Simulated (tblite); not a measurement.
## Frequency calculation of C4H10NPSi2

System: C4H10NPSi2.
Method: GFN2-xTB harmonic vibrations, gas phase (tblite 0.8.0).

It belongs to a series of runs on one base structure; here: H on C replaced by CH=NH.

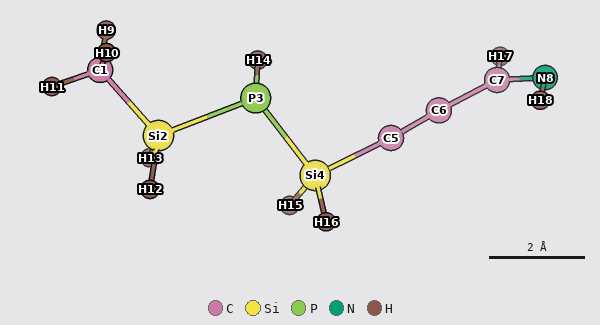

The structure as given in the input (ball-and-stick view, seen at a tilt; atoms are numbered from 1 in the order of the input).

**Key numbers**

```json
{"quantity": "outcome", "value": "converged"}
{"quantity": "total energy", "value": "−611.0760 eV"}
{"quantity": "zero-point energy", "value": "74.5590 kcal/mol"}
{"quantity": "hardware", "value": "1 CPU thread, shared host"}
{"quantity": "wall time", "value": "0.91 s"}
{"quantity": "peak memory", "value": "0.18 GiB"}
```

**Input**
```
{"job": {"kind": "ir", "xc": "GFN2-xTB", "basis": "xTB"}, "charge": 0, "multiplicity": 1}
C     -4.090016     0.741169    -0.422940
Si    -2.744072    -0.571772    -0.171586
P     -0.809714     0.496505     0.191036
Si     0.647913    -1.196446     0.084480
C      2.262319    -0.438072    -0.400920
C      3.282259     0.112571    -0.754122
C      4.509505     0.751213    -1.071469
N      5.394563     1.132917    -0.258397
H     -3.902203     1.337922    -1.311792
H     -4.132081     1.420425     0.424334
H     -5.067018     0.280384    -0.531153
H     -3.002656    -1.380906     1.024177
H     -2.686891    -1.467811    -1.336443
H     -0.636956     0.907486    -1.115900
H      0.330938    -2.228131    -0.911426
H      0.759046    -1.767996     1.428191
H      4.695450     0.926099    -2.129557
H      5.180856     0.950760     0.722311
```

The first line tells a small driver script what to run in tblite; the rest is the geometry in Å.

Run as:
```bash
OMP_NUM_THREADS=1 python <driver script> task.json out
```

**What the program printed**
```
mode    cm-1     km/mol
  1      15.0      0.30
  2      24.0      0.35
  3      30.2      0.40
  4      53.3      0.91
  5      88.0      0.15
  6     105.1      0.26
  7     111.5      0.41
  8     150.2      0.73
  9     186.2      0.20
 10     214.1      4.81
 11     312.9      9.64
 12     406.1     47.80
 13     425.4     41.82
 14     471.6     41.58
 15     480.3     40.89
 16     506.6     23.22
 17     541.3     13.54
 18     546.2      1.25
 19     620.5     46.93
 20     641.4     31.41
 21     646.7    702.25
 22     686.1     60.77
 23     744.8     11.14
 24     756.4     79.37
 25     760.1     18.82
 26     764.6    130.23
 27     784.3    304.71
 28     824.2     67.70
 29     833.0    277.34
 30    1059.0     44.21
 31    1060.3     41.92
 32    1164.9     94.97
 33    1328.2     98.48
 34    1364.7     12.77
 35    1476.9      0.33
 36    1478.3      0.68
 37    1672.5    243.77
 38    2179.4     63.36
 39    2197.8    436.72
 40    2222.4     93.50
 41    2237.1    262.55
 42    2248.3      0.53
 43    2329.9    244.68
 44    2981.7     32.21
 45    3030.1     21.89
 46    3034.2     17.46
 47    3044.1     21.90
 48    3315.0     15.61
```

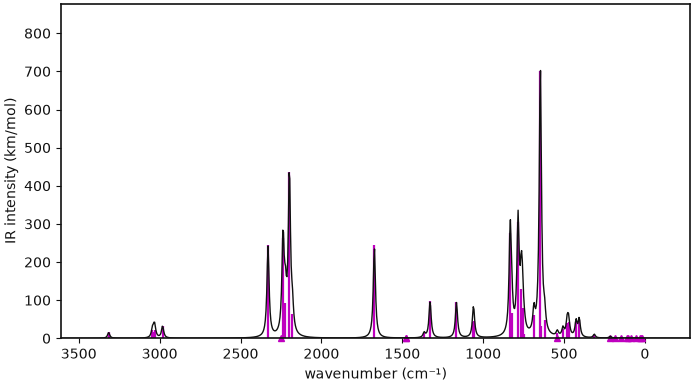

Harmonic infrared spectrum, unscaled: sticks (degenerate modes added up, dark ones marked on the axis) with a Lorentzian envelope of 16 cm⁻¹ full width, scaled to the tallest stick. 48 modes from 15 to 3315 cm⁻¹, none imaginary. The strongest line is at 647 cm⁻¹ (702 km/mol).

Hardware used: one thread of Arm Neoverse V1. The machine was shared with other jobs.
